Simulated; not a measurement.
**Single-point calculation of Te**

- system: Te (Im-3m, 1 atom in the cell)
- method: DFT, PBE, PAW with the program's default frozen-core files, scalar-relativistic, no spin polarisation

Its volume is 0.88 times that of the source entry. It belongs to a series of runs on one base structure; here: volume scaled by 0.883, to set the pressure.

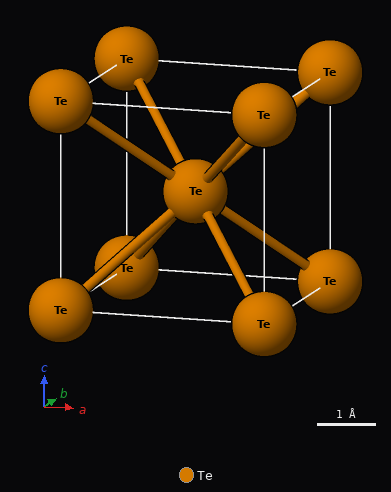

*The structure as given in the input (ball-and-stick view of the cell 2 times as large as that of the calculation, set on its symmetry axes, seen slightly off an axis).*

Near neighbours in the crystal (not all of them lie inside the picture): Te has 8 Te at 3.20 Å.

## Results in brief

- outcome: converged
- space group (tolerance 0.01 Å): Im-3m (229)
- electrons treated: 16
- free energy: −6979.5715 eV
- Fermi energy: 13.437 eV
- pressure: 8.96 GPa
- largest force (length of the vector): under 0.001 eV/Å
- hardware: 1 thread of Arm Neoverse V1, 24 GiB of memory available, shared host
- wall time: 2.3 s
- peak memory: 0.3 GiB

## Remarks

The cell is under a pressure of 9.0 GPa at this level, so it is not at its equilibrium volume.

## The input
```yaml
crystal:
  lattice:
    - [-1.8483696664, 1.8483696664, 1.8483696664]
    - [1.8483696664, -1.8483696664, 1.8483696664]
    - [1.8483696664, 1.8483696664, -1.8483696664]
  atoms:
    - { symbol: Te, position: [0.0, 0.0, 0.0] }
kpoints:
  mp_grid: { grid: [15, 15, 15] }
scf:
  occupations: { method: fermi_dirac, width: 0.1 }
hamiltonian:
  xc: pbe
  pseudopotentials: { kind: paw }
output:
  forces: true
  stress: true
  eigenvalues: true
```

Launch command:
```bash
dft run input.yaml --threads 1 --pin off --max-ram 3584MiB --backend cpu --events-out ev --progress --plain --runs-dir out
```

## The program's output
```
Engine: dft, aarch64-unknown-linux-gnu
Pseudopotentials: kind: paw
Pseudopotential: Te, paw, valence charge 16, recommended cutoff 420 eV (normal), Te.paw
Functional definition: PBE
  parameter kappa = 0.804
  parameter beta = 0.06672455060314922
  exchange = pbe_x(kappa = kappa, mu = beta*pi^2/3)
  correlation = pbe_c(beta = beta)
Crystal: 1 atoms, lattice volume = 25.260 Å³
Basis set: ecut = 420 eV, 531 PW (Γ), exchange–correlation on 48×48×48 points (8 copies of the dense FFT grid, shifted against one another)
Bands: 12, of which v1, the nominal top of the filled ones, is band 8 counted from 1 (7 counted from 0)
Symmetry: 48 space group operations
Space group: Im-3m (ITA 229), of the structure as read, at distance tolerance 2.9e-5 Å
k-points: 120 of 3375
Non-local potential: Te, projectors of the file, l = 0: 2, l = 1: 2, l = 2: 2, l = 3: 2
PAW form: soft (Blöchl's): semilocal exchange-correlation on the pseudo side does not see the compensation charge
PAW one-centre angular grid: Te, 590 points (default); XC on 64 Gauss nodes
Initial density: superposition of atomic densities (neutral atoms: chi_scale 0, normalization atom), corrected by the library's trained network
Initial wavefunctions: pseudopotential atomic-orbital guess
Functional: x = pbe(κ = 0.804, μ = 0.2195149727645171), c = pbe(β = 0.06672455060314922)
SCF iter   1: F=—  HF=-6979.571662 eV  |F-HF|=—  |Δ(HF+E_count)|=         —  Δρ=1.28e-3  dr2=1.57e-4  ethr=1.77e-3  ⟨swp⟩=5.1  Hψ=8545  notcnv=0
preconditioner: auto → Kerker (q_TF=auto, 2.528 Å⁻¹)  [metal: Δε(μ)=0.026 eV  Ē_g=13.110 eV  σ=0.100 eV  W_gap=0.07  n_scr=12 (ndim 8)  ℏωp=18.1 eV  f_vac=0.000  D(μ)=0.92/eV (n_scr^D=12)]
SCF iter   2: F=—  HF=-6979.571415 eV  |F-HF|=—  |Δ(HF+E_count)|=   2.47e-4  Δρ=7.40e-4  dr2=4.35e-5  ethr=9.83e-7  ⟨swp⟩=2.1  Hψ=3379  notcnv=0
SCF iter   3: F=—  HF=-6979.571489 eV  |F-HF|=—  |Δ(HF+E_count)|=   7.35e-5  Δρ=4.61e-4  dr2=1.72e-5  ethr=2.72e-7  ⟨swp⟩=2.4  Hψ=2176  notcnv=0
SCF iter   4: F=—  HF=-6979.571540 eV  |F-HF|=—  |Δ(HF+E_count)|=   5.10e-5  Δρ=3.99e-5  dr2=2.30e-7  ethr=1.07e-7  ⟨swp⟩=3.0  Hψ=2477  notcnv=0
iter 5 did not close the SCF: its close was put off for the readings that it lacked (scf_convergence_deferred on its scf_iter line)
SCF iter   5: F=-6979.571540 eV  HF=-6979.571540 eV  |F-HF|=5.28e-9  |Δ(HF+E_count)|=   2.33e-7  Δρ=7.12e-6  dr2=1.14e-8  ethr=1.44e-9  ⟨swp⟩=2.0  Hψ=2399  notcnv=0
SCF iter   6: F=-6979.571540 eV  HF=-6979.571540 eV  |F-HF|=2.00e-9  |Δ(HF+E_count)|=   7.23e-9  Δρ=2.43e-6  dr2=1.89e-9  ethr=7.12e-11  ⟨swp⟩=2.8  Hψ=4897  notcnv=0
SCF 1 converged in 6 iterations: F = -6979.571540 eV  dr2 = 1.89e-9
  greatest PAW one-centre occupation: 0.998 electrons in one spin orbital (limit 2), on the Te atom at site 0 (counted from 0), in its partial waves of l = 2
SCF converged after 6 iterations
Free energy (F): -6979.571540 eV
Harris-Foulkes:  -6979.571540 eV  (|F-HF|=2.00e-9)
Internal energy: -6979.542731 eV  (E = F + TS)
E sigma→0 (E₀):  -6979.557135 eV
Entropy (-TS):   -0.028809 eV (-28.809 meV/atom)
Fermi energy:    13.436612 eV
--- Per-component energies (eV) ---
  E_band       = -195.420988
  E_kinetic    = 182.073052
  E_local      = -916.631977  (includes V_loc(G=0)·N_el)
  E_nonlocal   = -310.488522
  E_hartree    = 667.099353
  E_xc         = -125.185735
  E_vxc        = -105.348587  (∫ρ·V_xc dr)
  E_paw        = -4661.925952  (= ΣΔE_a)
  E_vpaw       = -379.225441  (= ΣTr[D̂ρ^β])
  E_aug_tail   = -0.000145  (compensation charges beyond the density's cutoff)
  E_ewald      = -1814.482804
  E_smearing   = -0.028809  (= −TS)
  E_closure    = 0.000000  (closes the sum)
  Σ components = -6979.571540   (vs F -6979.571540, Δ=0.00e0)
--- Forces (eV/Å), atoms counted from 1 ---
  atom   1  Te    -0.00000000    -0.00000000     0.00000000
  max |Σ_I F_I| component: 3.49e-32 eV/Å
--- Stress (GPa, compression-positive) ---
        8.958005      -0.000000      -0.000000
        0.000000       8.958005      -0.000000
        0.000000       0.000000       8.958005
  P = ⅓ Tr σ = 8.9580 GPa (89.580 kbar)
--- Band table (eV; the first three rows and the last of 120) ---
  k-point 0: bands = ["-24.0439", "-24.0439", "-24.0439", "-24.0043", "-24.0043", "-1.5036", "17.0432", "17.0432", "17.0432", "23.9310", "23.9310", "23.9310"]
  k-point 1: bands = ["-24.0444", "-24.0427", "-24.0407", "-24.0049", "-24.0044", "-1.4110", "16.3645", "16.7785", "16.9851", "23.1936", "23.2284", "24.3512"]
  k-point 2: bands = ["-24.0458", "-24.0394", "-24.0317", "-24.0065", "-24.0049", "-1.1344", "14.7855", "16.1445", "16.8179", "22.0216", "22.3075", "24.3493"]
  k-point 119: bands = ["-24.0449", "-24.0445", "-23.9774", "-23.9774", "-23.9773", "4.9573", "9.9505", "10.0475", "10.0475", "15.8929", "16.1495", "29.9624"]
```
